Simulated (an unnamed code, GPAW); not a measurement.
# A Ag chain with two C atoms in line: relaxation, then transmission at several levels, part 4 of 4

Wanted: T(E) of a Ag chain with two C atoms in line at a relaxed geometry in two programs, beside the unrelaxed structure.

GPAW 26.7.0 and the unnamed code; unnamed-code plane waves; relaxation of the junction with the lead ends held (the session's first sound run).

So far, transmission at the Fermi level (one spin): step 3 (plane waves, PBE) 0.116; step 5 (single-zeta polarised basis, PBE, GPAW) 0.130; step 6 (GPAW, sz: basis = "sz(dzp)", PBE, GPAW) 0.162; step 7 (revPBE in the dzp basis: xc = "revPBE") 0.143; step 8 (without the relaxation: geometry = "as built", PBE, GPAW) 0.215.

## 11. Functional LDA, smearing 0.01, grid spacing 0.14: xc = "LDA", width = 0.01 and h = 0.14

The functional moves levels against the Fermi level. Smearing helps the SCF of a metal converge, but it blurs occupations at band edges near the Fermi level. The real-space grid carries density and potential; a coarse one breaks translation symmetry along the lead and scatters electrons that should pass.

This step: GPAW LCAO, PAW setups; Landauer transmission from Green's functions with principal layers (ASE), zero bias (GPAW 26.7.0).

Input file run.py:

```python
import json
import numpy as np
from ase import Atoms
from ase.transport.calculators import TransportCalculator
from gpaw import GPAW, FermiDirac
from gpaw.lcao.tools import get_lcao_hamiltonian
from scipy.linalg import eigh

# The junction with lead layers at both ends, along the third cell vector
device = Atoms(
    ['Ag', 'Ag', 'Ag', 'Ag', 'Ag', 'Ag', 'Ag', 'C', 'C', 'Ag', 'Ag', 'Ag', 'Ag', 'Ag', 'Ag', 'Ag'],
    positions=[
        [4.50000, 4.50000, 1.33000],
        [4.50000, 4.50000, 3.99000],
        [4.50000, 4.50000, 6.65000],
        [4.50000, 4.50000, 9.31000],
        [4.50000, 4.50000, 11.97000],
        [3.94147, 4.08449, 14.58941],
        [4.77065, 4.66990, 17.20317],
        [4.57269, 4.54874, 19.21806],
        [4.45183, 4.56298, 20.46405],
        [4.28443, 4.72922, 22.47824],
        [4.98075, 4.00632, 25.09641],
        [4.50000, 4.50000, 27.71840],
        [4.50000, 4.50000, 30.37840],
        [4.50000, 4.50000, 33.03840],
        [4.50000, 4.50000, 35.69840],
        [4.50000, 4.50000, 38.35840]],
    cell=[[9.0, 0.0, 0.0], [0.0, 9.0, 0.0], [0.0, 0.0, 39.6884]],
    pbc=True)

# One principal layer of the lead: the first 4 atoms of the device
lead = Atoms(
    ['Ag', 'Ag', 'Ag', 'Ag'],
    positions=[
        [4.50000, 4.50000, 1.33000],
        [4.50000, 4.50000, 3.99000],
        [4.50000, 4.50000, 6.65000],
        [4.50000, 4.50000, 9.31000]],
    cell=[[9.0, 0.0, 0.0], [0.0, 9.0, 0.0], [0.0, 0.0, 10.64]],
    pbc=True)

settings = dict(mode='lcao', basis='dzp', xc='LDA', h=0.14,
                occupations=FermiDirac(0.01), maxiter=250,
                mixer=dict(beta=0.1, nmaxold=8, weight=100.0),
                convergence=dict(density=0.0001))
energies = np.arange(-2, 2 + 1e-9, 0.025)
eta = 0.0001
n1, n2 = 1, 1
# k and -k transmit alike, so half of the mesh across the current serves
mesh = [(i, j) for i in range(n1) for j in range(n2) if (i, j) <= (-i % n1, -j % n2)]
weights = np.array([1 if (i, j) == (-i % n1, -j % n2) else 2 for i, j in mesh]) / (n1 * n2)

# [... helper functions left out ...]
fermi_lead = ground_state(lead, (1, 1, 11), 'lead.txt')
fermi_device = ground_state(device, (1, 1, 2), 'device.txt')
# [... loop over the mesh left out, but for ...]
        # Shift the lead onto the potential of the device's first layer
        shift = ((H[:, 0, 0] - H0[:, 0, 0]) / S0[0, 0]).real.mean()
# [...]
kT = 8.617333e-5 * 300
bias = [0.1, 0.2, 0.5, 1.0, 1.5, 2.0]
# [... integrals and printing left out ...]
```

The run is started by

```bash
OMP_NUM_THREADS=1 OPENBLAS_NUM_THREADS=1 python run.py
```

The program printed:

```text
basis functions: device 404, principal layer 108
Fermi level: lead -4.2040 eV, device -4.3819 eV; lead shifted by -0.0338 eV
largest coupling past the next layer 3.39e-05 eV, largest misfit of the first layer 0.054 eV
  E-E_F (eV)   T (one spin)  channels
    -2.000    4.3016e-02    3.0000
    -1.975    3.6416e-02    3.0000
    -1.950    3.1185e-02    3.0000
    -1.925    2.6890e-02    3.0000
    -1.900    2.3254e-02    3.0000
    -1.875    2.0096e-02    3.0000
    -1.850    1.7297e-02    3.0000
    -1.825    1.4775e-02    3.0000
    -1.800    1.2481e-02    3.0000
    -1.775    1.0383e-02    3.0000
    -1.750    8.4579e-03    3.0000
    -1.725    6.6700e-03    3.0000
    -1.700    4.9435e-03    3.0000
    -1.675    3.0619e-03    3.0000
    -1.650    1.0308e-03    1.0000
    -1.625    1.1465e-03    1.0000
[...]
1.825    5.9893e-02    1.0000
     1.850    6.0929e-02    1.0000
     1.875    6.2038e-02    1.0000
     1.900    6.3219e-02    1.0000
     1.925    6.4474e-02    1.0000
     1.950    6.5801e-02    1.0000
     1.975    6.7200e-02    1.0000
     2.000    6.8671e-02    1.0000
conductance at 300 K: 0.20455 G0 a cell; thermopower 48.72 uV/K
current from the zero-bias T(E) at 0.1 V: 1.6765 uA
current from the zero-bias T(E) at 0.2 V: 3.9375 uA
current from the zero-bias T(E) at 0.5 V: 11.804 uA
current from the zero-bias T(E) at 1.0 V: 23.432 uA
current from the zero-bias T(E) at 1.5 V: 38.6 uA
current from the zero-bias T(E) at 2.0 V: 41.323 uA
```

This step gave:

```yaml
conductance: 0.2045 G₀
largest_coupling_past_the_next_principal_layer: 3.39e-5 eV
largest_misfit_of_the_first_principal_layer: 0.05384 eV
shift_that_aligns_the_lead: -0.03383 eV
transmission_at_the_fermi_level_one_spin: 0.1830
```

One spin. Transmission, zone mean against energy, zero at the Fermi level:

```tsv
energy (eV)	transmission, zone mean
-2.000	0.0430
-1.800	0.0125
-1.600	0.00118
-1.400	2.2e-9
-1.200	1.1e-9
-1.000	7.5e-4
-0.800	0.134
-0.600	0.994
-0.400	0.496
-0.200	0.472
-0.125	0.933
0.000	0.183
0.200	0.114
0.400	0.0754
0.600	0.0606
0.800	0.0558
1.000	0.0540
1.200	0.0526
1.400	0.0520
1.600	0.0536
1.800	0.0589
2.000	0.0687
```

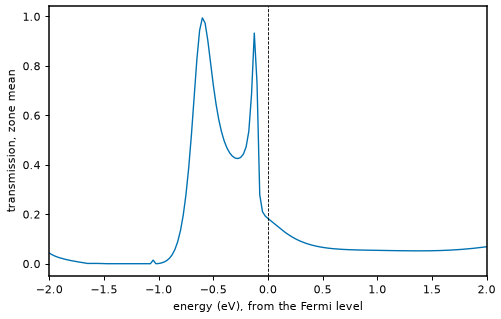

Transmission, zone mean against energy.

Crossings of the lead's bands, unfolded to its shortest repeat. Open channels, zone mean against energy, zero at the Fermi level:

```tsv
energy (eV)	open channels, zone mean
-2.000	3
-1.800	3
-1.600	1
-1.400	0
-1.200	0
-1.000	1
-0.800	1
-0.600	1
-0.400	1
-0.200	1
0.000	1
0.200	1
0.400	1
0.600	1
0.800	1
1.000	1
1.200	1
1.400	1
1.600	1
1.800	1
2.000	1
```

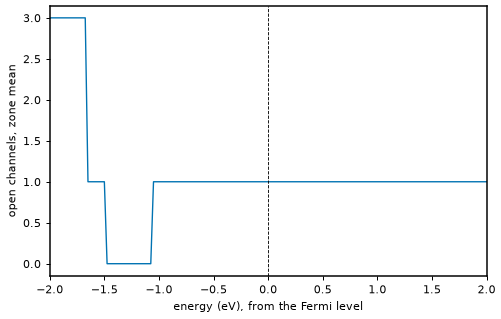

Open channels, zone mean, plotted against energy.

Not self-consistent under bias; the bias window is split evenly. Table of current through one cell, from the zero-bias transmission by bias:

```tsv
bias (V)	current through one cell, from the zero-bias transmission (μA)
0.100	1.68
0.200	3.94
0.500	11.8
1.000	23.4
1.500	38.6
2.000	41.3
```

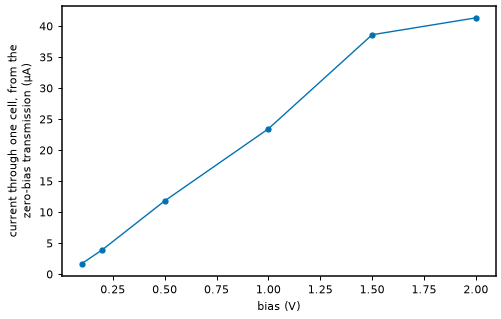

Current through one cell, from the zero-bias transmission, plotted against bias.

Transmission of the three most open eigenchannels against energy, zero at the Fermi level:

```tsv
energy (eV)	channel 1	channel 2	channel 3
-2.000	0.0274	0.0140	0.00153
-1.800	0.00708	0.00351	0.00189
-1.600	0.00118	2.1e-9	0
-1.400	2.2e-9	0	0
-1.200	1.1e-9	0	0
-1.000	7.5e-4	8.1e-10	0
-0.800	0.134	1.9e-9	0
-0.600	0.994	2.0e-9	0
-0.400	0.496	2.0e-9	0
-0.200	0.472	2.1e-9	0
0.000	0.183	2.1e-9	0
0.200	0.114	2.1e-9	0
0.400	0.0754	2.2e-9	0
0.600	0.0606	2.2e-9	0
0.800	0.0558	2.2e-9	0
1.000	0.0540	2.3e-9	0
1.200	0.0526	2.3e-9	0
1.400	0.0520	2.3e-9	0
1.600	0.0536	2.3e-9	0
1.800	0.0589	2.3e-9	0
2.000	0.0687	2.3e-9	0
```

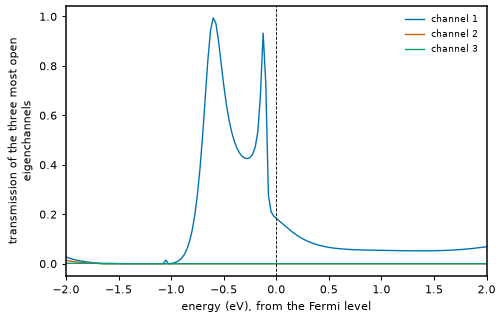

Transmission of the three most open eigenchannels, plotted against energy.

The conductance, 0.205 G₀, lies 43 % above that of the dzp run.

## 12. Results

```json
{
  "conductance": "0.143 G₀",
  "transmission at the Fermi level, mean of the spins": "0.144",
  "thermopower": "7.67 μV/K",
  "open channels of the lead there": "1"
}
```

What this shows: In the dzp basis the junction conducts 0.143 G₀ at 300 K, with T = 0.144 a spin at the Fermi level; the szp basis reaches that conductance within 10 %. Relaxation moved atoms by up to 0.70 Å and took the conductance from 0.215 to 0.143 G₀, as a ratio a larger change than the step from dzp to the minimal basis. Plane waves (PBE) give T = 0.116 there. The scatterer reflects about 86 % of the incoming channels at the Fermi level. At the Fermi level one eigenchannel carries the current (0.14). The positive thermopower says that the thermally weighted transmission is larger below the Fermi level, as for hole-like transport. Measured against the first run (pw-pbe), the nearest curve is that of dzp-revPBE (r.m.s. 0.076) and the farthest that of sz (0.21). The leads kept an estimated spacing and the cell its length, so the junction may be under some tension or compression. An evenly spaced straight chain is an idealisation: free chains tend to dimerise, zigzag or, where a band edge lies near the Fermi level, turn magnetic. The currents use the zero-bias T(E) throughout, which holds only while the bias is small against the distance to the nearest feature.

[Logs are printed without paths, hosts, clocks, repeated set-up lines and the standing remarks that a program may print on its own settings, such as how far it seeks lower states.]

[Hosts, paths, dates, database ids (printed as entryN), source tags and the programs' standing remarks are cut or masked in the printed files.]
